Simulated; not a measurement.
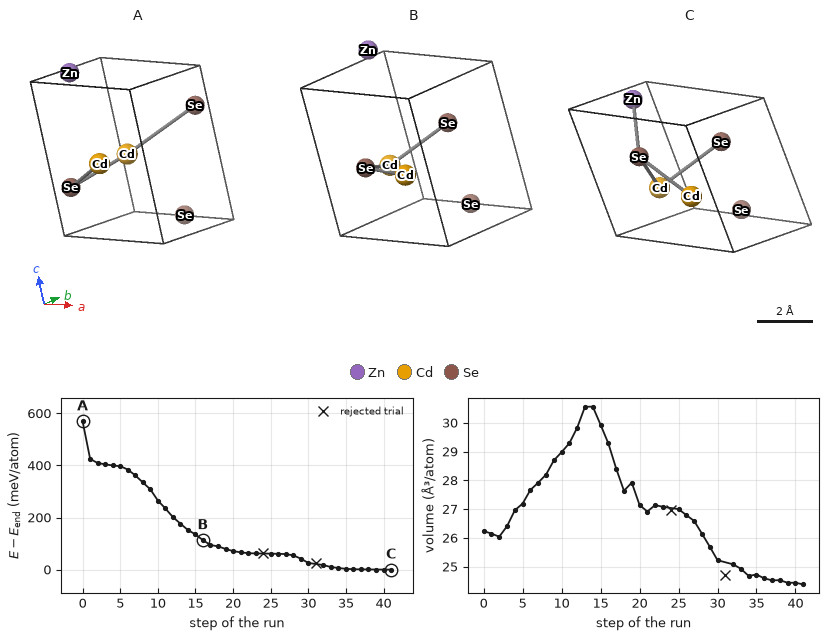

Frames of a relaxation of a crystal of ZnCd2Se3 (built on the CeAl2Cu3-65 type type), marked on the history of the run. Style: ball-and-stick. Shown: the cell of the calculation, reduced to other axes, slightly off an axis. Lengths and directions refer to the drawn axes.

Case: shaken.

Theory: DFT, PBEsol, plane waves, PAW. (plane-wave cutoff 420 eV; k-point mesh 4 × 4 × 4; occupations fermi dirac; smearing width 0.05 eV; no spin polarisation; cell and atoms relaxed; force threshold 0.01 eV/Å; at most 120 steps)

### What happens along the run?

The run was cut off at its time limit before the relaxation converged, so the last structure is only a point on the way. After 39 accepted moves (41 points after the start) the energy has fallen by 569 meV per atom. The largest force component goes from 2.3 to 0.057 eV/Å. The pressure goes from 3.37 to 0.03 GPa. The line search rejected the trial steps at points 24, 31 of the run, counted from 0. A Se atom moves most relative to the cell: 1.72 Å along [2 1 3]. By element the largest moves are Se 1.72 Å, Cd 1.67 Å, Zn 1.02 Å. The drawn cell changes as follows: a 4.000 → 4.648 Å (+16.2 %), b 6.369 → 6.209 Å (−2.5 %), c 6.904 → 5.847 Å (−15.3 %), α 116.5° → 117.7°, β 90.5° → 101.7°, γ 90.1° → 83.8°; the volume changes by −7.1 %. Some distances before and after: Cd–Se 3.250 → 6.294 Å, Cd–Se 3.084 → 5.301 Å, Se–Zn 4.246 → 2.472 Å, Se–Se 2.824 → 4.437 Å. New near contacts form, among them: Se–Zn (4.25 → 2.47 Å). Near contacts open, among them: Cd–Se (3.08 → 5.30 Å). Among the angles between lasting bonds that change: Se–Cd–Se 174.6° → 78.5°, Se–Cd–Se 172.6° → 80.0°, Cd–Se–Cd 114.5° → 61.0°. The space group stays P1 (No. 1). The run took 25 min on 2 threads of Arm Neoverse N1, on a shared host, peak memory 0.69 GiB. From step 0 to 16: a Se atom moves most (1.69 Å), volume +11.6 %, energy −456 meV per atom. From step 16 to 41: a Se atom moves most (0.87 Å), volume −16.7 %, energy −113 meV per atom.
